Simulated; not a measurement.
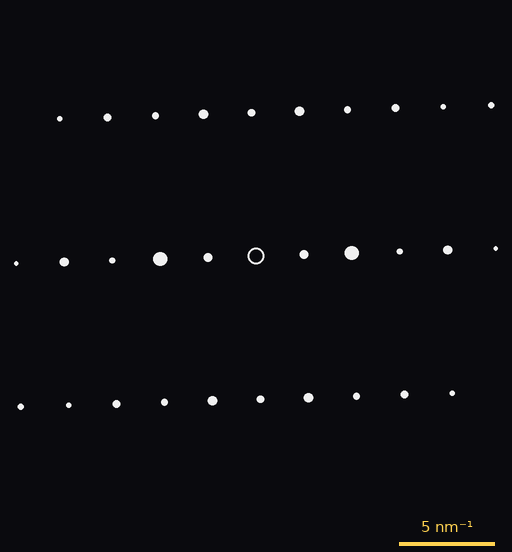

Computed electron diffraction pattern, 120 kV, single scattering only, B = 1 Å².

Question: Describe the geometry of this pattern.

Answer: The spots form a rectangular net whose two shortest vectors correspond to d = 3.95 Å and 1.32 Å, 90.0° apart.

Question: What is the point symmetry of the pattern, intensities included?

Answer: 2mm. A zero-layer kinematic pattern is always centrosymmetric (Friedel's law).

Question: Which crystal and zone produced it?

Answer: This cannot be fixed from one zone alone; the pattern is [310] of CmCuSi, space group P-6m2 (No. 187), a = 4.04 Å, c = 3.95 Å (hexagonal axes). The net vectors are 0 0 1 and 1 -3 0. Structure: the input geometry of an electronic-structure calculation (not necessarily at equilibrium); the starting structure was generated, so it need not be a known form of this composition.

The calculation behind this (3 atoms in its input, 2 SCF iterations) took 25 s (wall time) on 4 threads (processor not recorded). The program was a development build.
